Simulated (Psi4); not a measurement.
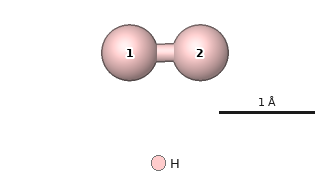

Fig. 1: The starting structure (ball-and-stick view, seen on its broad side; atoms are numbered from 1 in the order of the input).

## Geometry relaxation, with input and output: H2 (part 1 of 2)

System: H2, SMILES [H][H].
Method: MP2/aug-cc-pVQZ, RHF (Psi4 1.11).

The geometry comes from this level: PBE0-D4/def2-TZVP.

**Input file (calc.dat)**
```
memory 1600 MB

molecule molecule1 {
  0 1
  H      0.319300    -0.099200     0.165500
  H     -0.319300     0.099200    -0.165500
  symmetry c1
}

set basis aug-cc-pVQZ
set reference rhf
set puream true
set scf_type df
set num_frozen_docc 0
set g_convergence gau_tight
set geom_maxiter 50

result, w = optimize('mp2', return_wfn=True)
```

Run as:
```bash
psi4 calc.dat calc.out -n 1
```

**What the program printed**
```
Psi4 1.11 release

gradient() will perform analytic gradient computation.

   => Loading Basis Set <=

    Name: AUG-CC-PVQZ
    Role: ORBITAL
    Keyword: BASIS

         ---------------------------------------------------------
                                   SCF
                              RHF Reference
                        1 Threads,   1525 MiB Core
         ---------------------------------------------------------

  ==> Geometry <==

    Molecular point group: c1
    Full point group: D_inf_h

    Geometry (in Angstrom), charge = 0, multiplicity = 1:

       Center              X                  Y                   Z               Mass
    ------------   -----------------  -----------------  -----------------  -----------------
         H            0.373072888321     0.000000000000     0.000000000000     1.007825032230
         H           -0.373072888321    -0.000000000000    -0.000000000000     1.007825032230

  Running in c1 symmetry.

  Rotational constants: A = ************  B =     60.08886  C =     60.08886 [cm^-1]
  Rotational constants: A = ************  B = 1801418.77025  C = 1801418.77025 [MHz]
  Nuclear repulsion =    0.709214241018519

  Charge       = 0
  Multiplicity = 1
  Electrons    = 2
  Nalpha       = 1
  Nbeta        = 1

  ==> Algorithm <==

  SCF Algorithm Type is DF.
  DIIS enabled.
  MOM disabled.
  Fractional occupation disabled.
  Guess Type is SAD.
  Energy threshold   = 1.00e-10
  Density threshold  = 1.00e-10
  Integral threshold = 1.00e-12

  ==> Primary Basis <==

  Basis Set: AUG-CC-PVQZ
    Blend: AUG-CC-PVQZ
    Number of shells: 28
    Number of basis functions: 92
    Number of Cartesian functions: 110
    Spherical Harmonics?: true
    Max angular momentum: 3

   => Loading Basis Set <=

    Name: (AUG-CC-PVQZ AUX)
    Role: JKFIT
    Keyword: DF_BASIS_SCF

  ==> Integral Setup <==

  DFHelper Memory: AOs need 0.012 GiB; user supplied 1.118 GiB.
  SCF_SUBTYPE=INCORE selected. In-core MEM_DF algorithm will be used.
  Using in-core AOs.

  ==> MemDFJK: Density-Fitted J/K Matrices <==

    J tasked:                   Yes
    K tasked:                   Yes
    wK tasked:                   No
    Memory [MiB]:              1144
    Algorithm:                 Core
    Schwarz Cutoff:           1E-12
    Mask sparsity (%):       0.0000
    Fitting Condition:        1E-10

   => Auxiliary Basis Set <=

  Basis Set: (AUG-CC-PVQZ AUX)
    Blend: AUG-CC-PVQZ-JKFIT
    Number of shells: 36
    Number of basis functions: 152
    Number of Cartesian functions: 202
    Spherical Harmonics?: true
    Max angular momentum: 4

  Minimum eigenvalue in the overlap matrix is 3.4586322055E-05.
  Reciprocal condition number of the overlap matrix is 6.0506796266E-06.
    Using symmetric orthogonalization.

  ==> Pre-Iterations <==

  SCF Guess: Superposition of Atomic Densities via on-the-fly atomic UHF (no occupation information).

   -------------------------
    Irrep   Nso     Nmo
   -------------------------
     A         92      92
   -------------------------
    Total      92      92
   -------------------------

  ==> Iterations <==

                           Total Energy        Delta E     RMS |[F,P]|

   @DF-RHF iter SAD:    -0.83759111105856   -8.37591e-01   0.00000e+00
   @DF-RHF iter   1:    -1.13005088778046   -2.92460e-01   5.13903e-04 ADIIS/DIIS
   @DF-RHF iter   2:    -1.13322646022049   -3.17557e-03   1.15025e-04 ADIIS/DIIS
   @DF-RHF iter   3:    -1.13340104830746   -1.74588e-04   9.89308e-06 DIIS
   @DF-RHF iter   4:    -1.13340204085797   -9.92551e-07   4.46696e-07 DIIS
   @DF-RHF iter   5:    -1.13340204244412   -1.58615e-09   2.68621e-08 DIIS
   @DF-RHF iter   6:    -1.13340204245414   -1.00200e-11   2.06846e-09 DIIS
   @DF-RHF iter   7:    -1.13340204245420   -6.26166e-14   7.71597e-11 DIIS
  Energy and wave function converged.

  ==> Post-Iterations <==

    Orbital Energies [Eh]
    ---------------------

    Doubly Occupied:

       1A     -0.592987

    Virtual:

       2A      0.047272     3A      0.047336     4A      0.160276
       5A      0.173651     6A      0.173651     7A      0.228642
       8A      0.233239     9A      0.233239    10A      0.326801
      11A      0.363277    12A      0.601353    13A      0.601353
      14A      0.610623    15A      0.661710    16A      0.661710
      17A      0.687105    18A      0.699705    19A      0.699705
      20A      0.710111    21A      0.710111    22A      0.734659
      23A      0.734659    24A      0.821535    25A      1.118629
      26A      1.439759    27A      1.439759    28A      1.516784
      29A      1.516784    30A      1.571017    31A      1.740944
      32A      1.804317    33A      1.804317    34A      1.808684
      35A      1.808684    36A      1.812514    37A      1.812514
      38A      1.856690    39A      1.857514    40A      1.857514
      41A      1.868432    42A      1.875189    43A      1.875189
      44A      2.307942    45A      2.362467    46A      2.362467
      47A      2.396351    48A      2.396351    49A      2.752343
      50A      3.060994    51A      3.060994    52A      3.483233
      53A      3.532416    54A      3.532416    55A      3.677003
      56A      3.677003    57A      4.235579    58A      4.252050
      59A      4.482046    60A      4.482046    61A      5.959362
      62A      6.248770    63A      6.248770    64A      6.563495
      65A      6.563495    66A      7.150011    67A      7.150011
      68A      7.159581    69A      7.159581    70A      7.680052
      71A      7.680052    72A      7.725348    73A      7.874032
      74A      7.874032    75A      8.004303    76A      8.393101
      77A      8.393101    78A      8.404361    79A      8.404361
      80A      8.614483    81A      9.012696    82A      9.099102
      83A      9.099102    84A      9.128943    85A      9.128943
      86A      9.702749    87A      9.702749    88A     10.805079
      89A     12.853144    90A     12.853144    91A     13.277092
      92A     16.435732

    Final Occupation by Irrep:
              A
    DOCC [     1 ]
    NA   [     1 ]
    NB   [     1 ]

  @DF-RHF Final Energy:    -1.13340204245420

   => Energetics <=

    Nuclear Repulsion Energy =              0.7092142410185193
    One-Electron Energy =                  -2.4992592761124195
    Two-Electron Energy =                   0.6566429926396986
    Total Energy =                         -1.1334020424542017

Computation Completed

Properties will be evaluated at   0.000000,   0.000000,   0.000000 [a0]

Properties computed using the SCF density matrix

 Multipole Moments:

 ------------------------------------------------------------------------------------
     Multipole            Electronic (a.u.)      Nuclear  (a.u.)        Total (a.u.)
 ------------------------------------------------------------------------------------

 L = 1.  Multiply by 2.5417464519 to convert [e a0] to [Debye]
 Dipole X            :          0.0000000            0.0000000            0.0000000
 Dipole Y            :         -0.0000000            0.0000000           -0.0000000
 Dipole Z            :         -0.0000000            0.0000000           -0.0000000
 Magnitude           :                                                    0.0000000

 ------------------------------------------------------------------------------------

	total time  =          0 seconds =       0.00 minutes

  //>>>>>>>>>>>>>>>>>>>>>>>>>>>>>>>>>>>//
  //               DFMP2               //
  //<<<<<<<<<<<<<<<<<<<<<<<<<<<<<<<<<<<//

   => Loading Basis Set <=

    Name: (AUG-CC-PVQZ AUX)
    Role: RIFIT
    Keyword: DF_BASIS_MP2

	 --------------------------------------------------------
	                          DF-MP2
	      2nd-Order Density-Fitted Moller-Plesset Theory
	              RMP2 Wavefunction,   1 Threads

	 --------------------------------------------------------

   => Auxiliary Basis Set <=

  Basis Set: (AUG-CC-PVQZ AUX)
    Blend: AUG-CC-PVQZ-RI
    Number of shells: 40
    Number of basis functions: 160
    Number of Cartesian functions: 210
    Spherical Harmonics?: true
    Max angular momentum: 4

	 --------------------------------------------------------
	                 NBF =    92, NAUX =   160
	 --------------------------------------------------------
	   CLASS    FOCC     OCC    AOCC    AVIR     VIR    FVIR
	   PAIRS       0       1       1      91      91       0
	 --------------------------------------------------------

  DFHelper Memory: AOs need 0.012 GiB; user supplied 1.118 GiB.
  SCF_SUBTYPE=INCORE selected. In-core MEM_DF algorithm will be used.
  Using in-core AOs.

         ------------------------------------------------------------
                                     CPHF
         ------------------------------------------------------------

  ==> Geometry <==

    Molecular point group: c1
    Full point group: D_inf_h

    Geometry (in Angstrom), charge = 0, multiplicity = 1:

       Center              X                  Y                   Z               Mass
    ------------   -----------------  -----------------  -----------------  -----------------
         H            0.373072888321     0.000000000000     0.000000000000     1.007825032230
         H           -0.373072888321    -0.000000000000    -0.000000000000     1.007825032230

  Nuclear repulsion =    0.709214241018519
  Reference energy  =   -1.133402042454202

  ==> Basis Set <==

  Basis Set: AUG-CC-PVQZ
    Blend: AUG-CC-PVQZ
    Number of shells: 28
    Number of basis functions: 92
    Number of Cartesian functions: 110
    Spherical Harmonics?: true
    Max angular momentum: 3

   Number of roots    =         1
   Preconditioning    =    JACOBI
   Convergence cutoff =     1E-06
   Maximum iterations =       100

   => Auxiliary Basis Set <=

  Basis Set: (AUG-CC-PVQZ AUX)
    Blend: AUG-CC-PVQZ-JKFIT
    Number of shells: 36
    Number of basis functions: 152
    Number of Cartesian functions: 202
    Spherical Harmonics?: true
    Max angular momentum: 4

  ==> CPHF Iterations <==

  => Iterations <=

             Iter  Converged  Remaining    Residual
  CGR           1          0          1   1.363E-02
  CGR           2          0          1   9.537E-04
  CGR           3          0          1   6.395E-05
  CGR           4          0          1   2.824E-06
  CGR           5          1          0   3.976E-07

    CGRSolver converged.

  ==> DFCorrGrad: Density-Fitted Correlated Gradients <==

    Integrals threads:           1
    Memory [GiB]:            1.118
    Schwarz Cutoff:          0E+00
    Fitting Condition:       1E-10

   => Auxiliary Basis Set <=

  Basis Set: (AUG-CC-PVQZ AUX)
    Blend: AUG-CC-PVQZ-JKFIT
    Number of shells: 36
    Number of basis functions: 152
    Number of Cartesian functions: 202
    Spherical Harmonics?: true
    Max angular momentum: 4

	-----------------------------------------------------------
	 ==================> DF-MP2 Energies <====================
	-----------------------------------------------------------
	 Reference Energy          =      -1.1334020424542017 [Eh]
	 Singles Energy            =      -0.0000000000000000 [Eh]
	 Same-Spin Energy          =       0.0000000000000000 [Eh]
	 Opposite-Spin Energy      =      -0.0332693103544465 [Eh]
	 Correlation Energy        =      -0.0332693103544465 [Eh]
	 Total Energy              =      -1.1666713528086483 [Eh]
	-----------------------------------------------------------
	 ================> DF-SCS-MP2 Energies <==================
	-----------------------------------------------------------
	 SCS Same-Spin Scale       =       0.3333333333333333 [-]
	 SCS Opposite-Spin Scale   =       1.2000000000000000 [-]
	 SCS Same-Spin Energy      =       0.0000000000000000 [Eh]
	 SCS Opposite-Spin Energy  =      -0.0399231724253358 [Eh]
	 SCS Correlation Energy    =      -0.0399231724253358 [Eh]
	 SCS Total Energy          =      -1.1733252148795377 [Eh]
	-----------------------------------------------------------

  -Total Gradient:
     Atom            X                  Y                   Z
    ------   -----------------  -----------------  -----------------
       1        0.007012517529    -0.000000000000     0.000000000000
       2       -0.007012517529     0.000000000000    -0.000000000000

	total time  =          0 seconds =       0.00 minutes

    			-----------------------------------------

    			 OPTKING 3.0: for geometry optimizations

    			        with contributions from

    			-----------------------------------------

	                            ===> Fragment 1 <==

	 Z (Atomic Numbers)          Masses                          Geom
	       1.000000             1.007825          0.70500558  0.00000000  0.00000000
	       1.000000             1.007825         -0.70500558 -0.00000000 -0.00000000

	 - Coordinate -           - BOHR/RAD -       - ANG/DEG -
	 R(1,2)           =         1.410011           0.746146

	        --- Internal Coordinate Step in ANG or DEG, aJ/ANG or AJ/DEG ---
	-------------------------------------------------------------------------------
	           Coordinate      Previous         Force          Change          New
	           ----------      --------        ------          ------        ------
	               R(1,2)       0.74615       -0.05777       -0.00968       0.73647
	-------------------------------------------------------------------------------

	                                 ==> Convergence Check <==

	Measures of convergence in internal coordinates in au.

	Criteria marked as inactive (o), active & met (*), and active & unmet ( ).

	----------------------------------------------------------------------------------------------~
	   Step    Total Energy     Delta E     Max Force     RMS Force      Max Disp      RMS Disp   ~
	----------------------------------------------------------------------------------------------~
	  Convergence Criteria              o    1.50e-05 *    1.00e-05 *    6.00e-05 *    4.00e-05 *~
	----------------------------------------------------------------------------------------------~
	     1      -1.16667135   -1.17e+00 o    7.01e-03      7.01e-03      1.83e-02      1.83e-02    ~
	----------------------------------------------------------------------------------------------

Next Geometry in Ang
	Fragment 1 (Ang)

	    H   0.3682326588   0.0000000000   0.0000000000
	    H  -0.3682326588  -0.0000000000  -0.0000000000

    Structure for next step:
    Molecular point group: c1
    Full point group: D_inf_h

    Geometry (in Angstrom), charge = 0, multiplicity = 1:

    H            0.368232658805     0.000000000000     0.000000000000
    H           -0.368232658805    -0.000000000000    -0.000000000000

gradient() will perform analytic gradient computation.

  ==> Geometry <==

    Molecular point group: c1
    Full point group: D_inf_h

    Geometry (in Angstrom), charge = 0, multiplicity = 1:

       Center              X                  Y                   Z               Mass
    ------------   -----------------  -----------------  -----------------  -----------------
         H            0.368232658805     0.000000000000     0.000000000000     1.007825032230
         H           -0.368232658805    -0.000000000000    -0.000000000000     1.007825032230

  Running in c1 symmetry.

  Rotational constants: A = ************  B =     61.67892  C =     61.67892 [cm^-1]
  Rotational constants: A = ************  B = 1849087.46735  C = 1849087.46735 [MHz]
  Nuclear repulsion =    0.718536498619631

  Charge       = 0
  Multiplicity = 1
  Electrons    = 2
  Nalpha       = 1
  Nbeta        = 1

  ==> Algorithm <==

  SCF Algorithm Type is DF.
  DIIS enabled.
  MOM disabled.
  Fractional occupation disabled.
  Guess Type is READ.
  Energy threshold   = 1.00e-10
  Density threshold  = 1.00e-10
  Integral threshold = 1.00e-12

   => Loading Basis Set <=

    Name: AUG-CC-PVQZ
    Role: ORBITAL
    Keyword: BASIS

  Reading orbitals from file scr/output.180.npy, no projection.

   => Auxiliary Basis Set <=
```

Timing: the Psi4 run behind this (2 atoms in its input) needed 2.8 s on one thread of Intel Xeon 6975P-C (Granite Rapids). The host was shared with other jobs, which can slow a run.
